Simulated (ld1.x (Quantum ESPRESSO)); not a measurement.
**A PAW potential for caesium, from input to tests**

Aim: build the potential from the settings below, then test how well it stands in for the atom: other configurations, scattering, ghost states and the plane-wave cutoff that it needs.

Method: ld1.x (Quantum ESPRESSO) 7.5, PBEsol, scalar-relativistic.

### 1 The atom and the settings

The settings as typed:

```json
{"element": "caesium (Cs, Z = 55)", "type": "PAW", "frozen core": "[Kr] 4d10", "valence charge": "9", "reference configuration": "5s2 5p6 5d0 6s1 6p0", "partial waves": "5s (bound): rcut 2.25, rcutus 2.50 bohr; 6s (bound): rcut 2.25, rcutus 2.50 bohr; 5p (bound): rcut 2.75, rcutus 3.35 bohr; 6p (bound, empty): rcut 2.75, rcutus 3.35 bohr; 5d (bound, empty): rcut 4.00, rcutus 4.80 bohr; 5d channel at 1.6 Ry: rcut 4.00, rcutus 4.80 bohr", "local potential": "all-electron potential smoothed inside 2.15 bohr (lloc = -1)", "core correction": "Bessel-smoothed model core inside 1.70 bohr", "augmentation charge": "BESSEL, radius 1.60 bohr"}
```

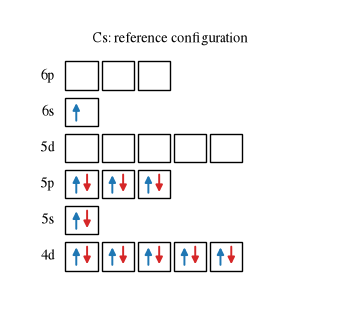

The outer shells as boxes. The arrows follow Hund's rule for the drawing; the calculation itself is spin-unpolarised.

The nodes and maxima of the atom's own shells, from an earlier all-electron run, set the scale for the radii.

All-electron outer shells of the reference configuration (PBEsol, scalar-relativistic, ld1.x):

```tsv
shell	level (eV)	outermost node (bohr)	outermost maximum (bohr)
4p	-160.62	0.36	0.67
4d	-74.20	0.33	0.72
5s	-26.79	0.82	1.54
5p	-13.55	0.89	1.79
6s	-2.08	2.11	4.80
6p	-0.73	2.61	6.64
5d	-0.38	1.06	3.42
```

### 2 Generation

Input file Cs.in:

```
 &input
   title='Cs', zed=55., rel=1, dft='PBESOL', iswitch=3,
   config='[Xe] 5d0 6s1 6p0',
   nld=3, rlderiv=5.20, eminld=-4.0, emaxld=5.0, deld=0.02
 /
 &inputp
   pseudotype=3, lpaw=.true., tm=.true., lloc=-1, rcloc=2.15,
   nlcc=.true., new_core_ps=.true., rcore=1.70,
   which_augfun='BESSEL', rmatch_augfun=1.60,
   file_pseudopw='Cs.UPF', file_wfcaegen='ae.wfc', file_wfcncgen='nc.wfc', file_beta='beta', file_chi='chi', file_wfcusgen='us.wfc'
 /
6
5S  1  0   2.00   0.00  2.25  2.50  0.0
6S  2  0   1.00   0.00  2.25  2.50  0.0
5P  2  1   6.00   0.00  2.75  3.35  0.0
6P  3  1   0.00   0.00  2.75  3.35  0.0
5D  3  2   0.00   0.00  4.00  4.80  0.0
5D  3  2   0.00   1.60  4.00  4.80  0.0
 &test
   configts(1)='5s2 5p6 5d0 6s1 6p0'
 /
```

On the command line:

```sh
ld1.x < Cs.in > Cs.out
```

What the program wrote to Cs.out (without the banner and most projector matrices):

```text
     Program LD1 v.7.5
     --------------------------- All-electron run ----------------------------

     Cs
     scalar relativistic calculation

     atomic number is 55.00
     dft =PBESOL   lsd =0 sic =0 latt =0  beta=0.20 tr2=1.0E-14
     Exchange-correlation= PBESOL
                           (   1   4  10   8   0   0   0)
     mesh =1251 r(mesh) = 101.25750 a.u. xmin = -7.00 dx = 0.01250
     1 Ry =  13.60569312 eV, c = 137.03599908

     n l     nl                  e(Ry)          e(Ha)          e(eV)
     1 0     1S 1( 2.00)     -2630.0025     -1315.0013    -35783.0072
     2 0     2S 1( 2.00)      -412.5654      -206.2827     -5613.2377
     2 1     2P 1( 6.00)      -370.1423      -185.0711     -5036.0419
     3 0     3S 1( 2.00)       -85.7545       -42.8773     -1166.7495
     3 1     3P 1( 6.00)       -72.1047       -36.0523      -981.0342
     4 0     4S 1( 2.00)       -16.1708        -8.0854      -220.0153
     4 1     4P 1( 6.00)       -11.8056        -5.9028      -160.6236
     3 2     3D 1(10.00)       -52.0581       -26.0291      -708.2868
     5 0     5S 1( 2.00)        -1.9689        -0.9844       -26.7881
     5 1     5P 1( 6.00)        -0.9956        -0.4978       -13.5452
     4 2     4D 1(10.00)        -5.4537        -2.7268       -74.2012
     5 2     5D 1( 0.00)        -0.0276        -0.0138        -0.3756
     6 0     6S 1( 1.00)        -0.1531        -0.0766        -2.0834
     6 1     6P 1( 0.00)        -0.0534        -0.0267        -0.7267

     final scf error:  6.0E-15 reached in  28 iterations

     Etot =  -15567.613527 Ry,   -7783.806764 Ha, -211808.172310 eV

     Ekin =   16401.525549 Ry,    8200.762775 Ha,  223154.123369 eV
     Encl =  -37679.645765 Ry,  -18839.822882 Ha, -512657.697258 eV
     Eh   =    6088.192687 Ry,    3044.096343 Ha,   82834.081369 eV
     Exc  =    -377.685998 Ry,    -188.842999 Ha,   -5138.679789 eV

     normalization and overlap integrals

     s(1S/1S) =  1.000000  <r> =   0.0261  <r2> =    0.0009  r(max) =   0.0169
     s(2S/2S) =  1.000000  <r> =   0.1122  <r2> =    0.0148  r(max) =   0.0947
     s(2P/2P) =  1.000000  <r> =   0.0982  <r2> =    0.0118  r(max) =   0.0765
     s(3S/3S) =  1.000000  <r> =   0.2992  <r2> =    0.1023  r(max) =   0.2739
     s(3P/3P) =  1.000000  <r> =   0.2971  <r2> =    0.1024  r(max) =   0.2672
     s(4S/4S) =  1.000000  <r> =   0.6949  <r2> =    0.5451  r(max) =   0.6409
     s(4P/4P) =  1.000000  <r> =   0.7397  <r2> =    0.6227  r(max) =   0.6738
     s(3D/3D) =  1.000000  <r> =   0.2736  <r2> =    0.0885  r(max) =   0.2215
     s(5S/5S) =  1.000000  <r> =   1.7396  <r2> =    3.4132  r(max) =   1.5375
     s(5P/5P) =  1.000000  <r> =   2.0855  <r2> =    4.9694  r(max) =   1.7863
     s(4D/4D) =  1.000000  <r> =   0.8370  <r2> =    0.8161  r(max) =   0.7172
     s(5D/5D) =  1.000000  <r> =   6.1365  <r2> =   49.0431  r(max) =   3.4218
     s(6S/6S) =  1.000000  <r> =   5.6799  <r2> =   36.7737  r(max) =   4.7954
     s(6P/6P) =  1.000000  <r> =   8.0148  <r2> =   73.6561  r(max) =   6.6370

     ------------------------ End of All-electron run ------------------------

     --------------------- Generating PAW atomic setup --------------------

      Generating local potential from pseudized AE potential:
      Matching radius rcloc =   2.1500

      Local pseudo, rcloc= 2.155 Estimated cut-off energy=     5.37 Ry

      Computing core charge for nlcc:

       r > 1.72 : true rho core
      Core charge pseudized with two Bessel functions
      Integrated core pseudo-charge :   6.36
      Wfc-us  5S rcutus= 2.503  Estimated cut-off energy=     8.51 Ry
      Wfc-us  6S rcutus= 2.503  Estimated cut-off energy=    16.40 Ry
      Wfc-us  5P rcutus= 3.379  Estimated cut-off energy=     7.48 Ry
      Wfc-us  6P rcutus= 3.379  Estimated cut-off energy=    13.84 Ry
      Wfc-us  5D rcutus= 4.795  Estimated cut-off energy=     4.85 Ry
      Wfc-us  5D rcutus= 4.795  Estimated cut-off energy=     5.97 Ry

     Required augmentation: BESSEL   radius:    1.600000
     Suggested rho cutoff for augmentation:  38.00 Ry

     Estimated PAW energy = -409.386061 Ryd

     The PAW screened D coefficients
     5.63792     1.74568     0.00000     0.00000     0.00000     0.00000
     1.74568     0.53864     0.00000     0.00000     0.00000     0.00000
     0.00000     0.00000     0.28242     0.43028     0.00000     0.00000
     0.00000     0.00000     0.43028     0.19838     0.00000     0.00000
     0.00000     0.00000     0.00000     0.00000    -0.00709     0.02882
     0.00000     0.00000     0.00000     0.00000     0.02882     0.21964

     The PAW descreened D coefficients (US)
     0.13118    -0.05632     0.00000     0.00000     0.00000     0.00000
    -0.05632    -0.06017     0.00000     0.00000     0.00000     0.00000
     0.00000     0.00000     2.09419    -0.42046     0.00000     0.00000
     0.00000     0.00000    -0.42046    -0.47638     0.00000     0.00000
     0.00000     0.00000     0.00000     0.00000     0.99078     1.36195
     0.00000     0.00000     0.00000     0.00000     1.36195     0.92986

     ------------------- End of pseudopotential generation -------------------

     [... the all-electron block is printed once more ...]


     Computing logarithmic derivative in   5.20144
     Computing logarithmic derivative in   5.20144
     Computing the partial wave expansion
     R is outside the sphere for l=    0 j= 0.00
     R is outside the sphere for l=    0 j= 0.00
     R is outside the sphere for l=    1 j= 0.00
     R is outside the sphere for l=    1 j= 0.00
     R is outside the sphere for l=    2 j= 0.00
     R is outside the sphere for l=    2 j= 0.00

     ---------------------- Testing the pseudopotential ----------------------

     Cs
     scalar relativistic calculation

     atomic number is 55.00   valence charge is  9.00
     dft = SLA  PW   PSX  PSC   lsd =0 sic =0 latt =0  beta=0.20 tr2=1.0E-14
     mesh =1251 r(mesh) = 101.25750 xmin = -7.00 dx = 0.01250

     n l     nl             e AE (Ry)        e PS (Ry)    De AE-PS (Ry)
     1 0     5S   1( 2.00)       -1.96889       -1.96888       -0.00001
     2 1     5P   1( 6.00)       -0.99555       -0.99555       -0.00001
     3 2     5D   1( 0.00)       -0.02761       -0.02761       -0.00000
     2 0     6S   1( 1.00)       -0.15313       -0.15313       -0.00000
     3 1     6P   1( 0.00)       -0.05341       -0.05341       -0.00000

     eps = 1.7E-15  iter = 63

     Etot =  -15567.613527 Ry,   -7783.806764 Ha, -211808.172310 eV
     Etotps =  -409.386059 Ry,    -204.693029 Ha,   -5569.981087 eV

     Ekin =      73.741205 Ry,      36.870602 Ha,    1003.300204 eV
     Encl =    -137.722023 Ry,     -68.861011 Ha,   -1873.803577 eV
     Ehrt =      32.280777 Ry,      16.140389 Ha,     439.202348 eV
     Ecxc =    -377.686018 Ry,    -188.843009 Ha,   -5138.680063 eV
     (Ecc =      -8.723321 Ry,      -4.361660 Ha,    -118.686822 eV)

     ---------------------- End of pseudopotential test ----------------------
```

Wall time 5.9 s (1 thread of Intel Xeon Platinum 8259CL at 2.50GHz, shared host). This counts the later configuration tests of the new file too.

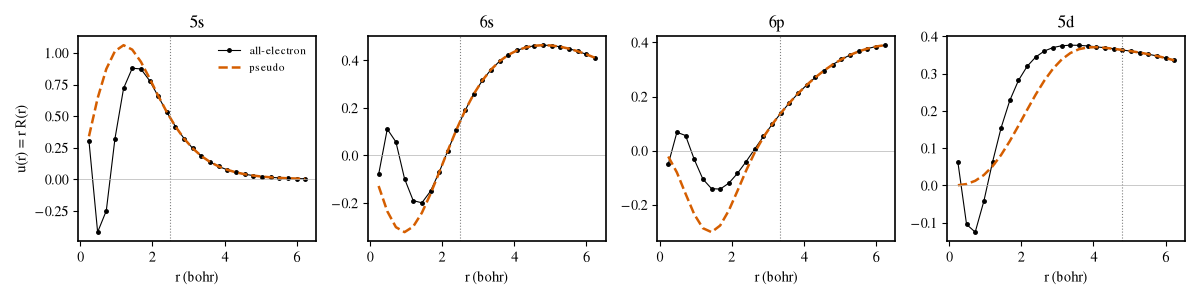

Bound waves of the atom and their pseudo partners (5s, 6s, 6p, 5d), with the matching radii dotted. The curves join 26 sampled radii, too few to resolve the innermost nodes.

### 3 Transferability test

Input file Cs.test.in:

```
 &input
   title='Cs', zed=55., rel=1, dft='PBESOL', iswitch=2,
   config='[Xe] 5d0 6s1 6p0'
 /
 &test
   file_pseudo='Cs.UPF', nconf=8,
   configts(1)='5s2 5p6 5d0 6s1 6p0',
   configts(2)='5s2 5p6 5d0 6s0 6p0',
   configts(3)='5s2 5p6 5d0 6s0.5 6p0',
   configts(4)='5s2 5p6 5d0 6s0 6p1',
   configts(5)='5s1 5p6 5d0 6s1 6p0',
   configts(6)='5s2 5p6 5d0.5 6s0.5 6p0',
   configts(7)='5s2 5p6 5d1 6s0 6p0',
   configts(8)='5s2 5p5 5d0 6s1 6p0'
 /
```

On the command line:

```sh
ld1.x < Cs.test.in > Cs.test.out
```

Cs.test.out, the pseudopotential blocks:

```text
     ---------------------- Testing the pseudopotential ----------------------

     Cs
     scalar relativistic calculation

     atomic number is 55.00   valence charge is  9.00
     dft =SLA  PW   PSX  PSC   lsd =0 sic =0 latt =0  beta=0.20 tr2=1.0E-14
     mesh =1251 r(mesh) = 101.25750 xmin = -7.00 dx = 0.01250

     n l     nl             e AE (Ry)        e PS (Ry)    De AE-PS (Ry)
     1 0     5S   1( 2.00)       -1.96889       -1.96888       -0.00001
     2 1     5P   1( 6.00)       -0.99555       -0.99555       -0.00001
     3 2     5D   1( 0.00)       -0.02761       -0.02761       -0.00000
     2 0     6S   1( 1.00)       -0.15313       -0.15313       -0.00000
     3 1     6P   1( 0.00)       -0.05341       -0.05341       -0.00000

     eps = 7.3E-15  iter =  7

     Etot =  -15567.613527 Ry,   -7783.806764 Ha, -211808.172310 eV
     Etotps =  -409.386057 Ry,    -204.693029 Ha,   -5569.981062 eV

     Ekin =      73.741207 Ry,      36.870603 Ha,    1003.300228 eV
     Encl =    -137.722023 Ry,     -68.861011 Ha,   -1873.803577 eV
     Ehrt =      32.280777 Ry,      16.140389 Ha,     439.202349 eV
     Ecxc =    -377.686018 Ry,    -188.843009 Ha,   -5138.680063 eV
     (Ecc =      -8.723321 Ry,      -4.361660 Ha,    -118.686822 eV)

     ---------------------- End of pseudopotential test ----------------------

     ---------------------- Testing the pseudopotential ----------------------

     Cs
     [...]
     n l     nl             e AE (Ry)        e PS (Ry)    De AE-PS (Ry)
     1 0     5S   1( 2.00)       -2.35063       -2.35026       -0.00037
     2 1     5P   1( 6.00)       -1.37329       -1.37298       -0.00031
     3 2     5D   1( 0.00)       -0.31799       -0.31820        0.00020
     2 0     6S   1( 0.00)       -0.40595       -0.40596        0.00001
     3 1     6P   1( 0.00)       -0.24541       -0.24562        0.00021

     eps = 9.1E-15  iter = 25

     Etot =  -15567.334831 Ry,   -7783.667416 Ha, -211804.380460 eV
     Etotps =  -409.107361 Ry,    -204.553681 Ha,   -5566.189210 eV
     dEtot_ae =       0.278696 Ry
     dEtot_ps =       0.278696 Ry,   Delta E=      -0.000000 Ry

     [...]
     ---------------------- End of pseudopotential test ----------------------

     ---------------------- Testing the pseudopotential ----------------------

     Cs
     [...]
     n l     nl             e AE (Ry)        e PS (Ry)    De AE-PS (Ry)
     1 0     5S   1( 2.00)       -2.14712       -2.14693       -0.00019
     2 1     5P   1( 6.00)       -1.17247       -1.17230       -0.00017
     3 2     5D   1( 0.00)       -0.16106       -0.16111        0.00004
     2 0     6S   1( 0.50)       -0.27669       -0.27667       -0.00001
     3 1     6P   1( 0.00)       -0.15218       -0.15220        0.00002

     eps = 7.2E-15  iter = 13

     Etot =  -15567.506433 Ry,   -7783.753216 Ha, -211806.715213 eV
     Etotps =  -409.278964 Ry,    -204.639482 Ha,   -5568.523986 eV
     dEtot_ae =       0.107095 Ry
     dEtot_ps =       0.107093 Ry,   Delta E=       0.000001 Ry

     [...]
     ---------------------- End of pseudopotential test ----------------------

     ---------------------- Testing the pseudopotential ----------------------

     Cs
     [...]
     n l     nl             e AE (Ry)        e PS (Ry)    De AE-PS (Ry)
     1 0     5S   1( 2.00)       -2.06360       -2.06316       -0.00044
     2 1     5P   1( 6.00)       -1.08776       -1.08725       -0.00051
     3 2     5D   1( 0.00)       -0.07929       -0.07917       -0.00012
     2 0     6S   1( 0.00)       -0.19454       -0.19447       -0.00007
     3 1     6P   1( 1.00)       -0.09398       -0.09398       -0.00000

     eps = 9.2E-15  iter = 24

     Etot =  -15567.514152 Ry,   -7783.757076 Ha, -211806.820238 eV
     Etotps =  -409.286730 Ry,    -204.643365 Ha,   -5568.629645 eV
     dEtot_ae =       0.099375 Ry
     dEtot_ps =       0.099327 Ry,   Delta E=       0.000048 Ry

     [...]
     ---------------------- End of pseudopotential test ----------------------
```

4 tests gave no usable energy difference (5s1 5p6 5d0 6s1 6p0; 5s2 5p6 5d0.5 6s0.5 6p0; 5s2 5p6 5d1 6s0 6p0; 5s2 5p5 5d0 6s1 6p0); the test run stopped with "negative rho".

The tests as a table, with energies relative to 5s2 5p6 5d0 6s1 6p0. The frozen-core shift comes from a second all-electron run, not shown, with the core orbitals held at their reference shape; it is that run's ΔE less the relaxed one.

```csv
valence configuration,charge,ΔE all-electron (eV),error AE − PS (meV),frozen-core shift (meV)
5s2 5p6 5d0 6s0 6p0,+1,3.792,0.0,+0.1
5s2 5p6 5d0 6s0.5 6p0,+0.5,1.457,0.0,0.0
5s2 5p6 5d0 6s0 6p1,0,1.352,+0.7,-0.2
```

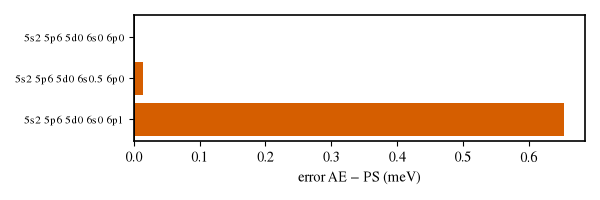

Error of the potential in each test configuration.

### 4 Logarithmic derivatives

Taken from the files of the generation run. The phase is arctan(r·u′/u) with u = r·R, unwrapped, with energies in Ry. A pole is an energy at which the radial function vanishes at the test radius. The pseudo phase is shifted by a multiple of π to meet the all-electron one at the reference energy. Levels narrower than the energy grid can be missing from the poles. Left out: p, where the overlap operator is not positive , so their phases aren't trusted. The last column is the largest difference on the grid between −1 and +1 Ry.

| channel | radius (bohr) | reference (Ry) | poles AE | poles PS | window around the reference with phases within 0.05 rad (Ry) | largest difference near zero (rad) |
| --- | --- | --- | --- | --- | --- | --- |
| s | 5.20 | -0.15 | -1.97, 0.34, 2.56 | -1.97, 0.34, 2.21, 3.27 | below 1.1 | 0.005 |
| d | 5.20 | -0.03 | 0.18, 1.71, 4.26 | 0.18, 1.71, 3.75 | below 0.7 | 0.072 |

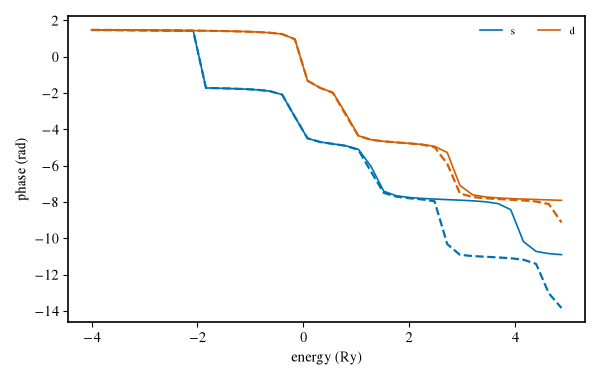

Phases by channel: all-electron solid, pseudo dashed.

### 5 Plane-wave convergence, by spherical Bessel functions

This step uses the generator's waves and projectors in a separate script. Basis: spherical Bessel functions vanishing at 20 bohr, q² up to the cutoff; potential fixed at the reference.

No cutoffs are read. The overlap operator is not positive in p (lowest eigenvalue -0.251), so the test is not defined there. The ghost test is not conclusive.

### 6 What came out

| quantity | value |
| --- | --- |
| cutoffs | not determined |
| bound ghosts | not determined |
| largest test error (AE − PS) | +0.7 meV, for 5s2 5p6 5d0 6s0 6p1 (4 tests unsolved) |
| largest phase difference near zero energy, channels read | 0.072 rad |
| lowest eigenvalue of the overlap (Bessel basis) | -0.251 (p) |

**Reading.** The overlap operator is not positive definite in p, so a plane-wave run would break down once the basis is large enough. The worst unpolarised test, 5s2 5p6 5d0 6s0 6p1, is off by 0.7 meV on 1.4 eV; by total energies transferability rates as very good where solved. The test run broke off, so later configurations gave nothing; the verdict rests on few tests. No cutoffs are read. Ghosts could not be judged. Of the channels read, d scatters worst near zero energy, by up to 0.07 rad. All of this concerns the isolated atom, not yet a solid.
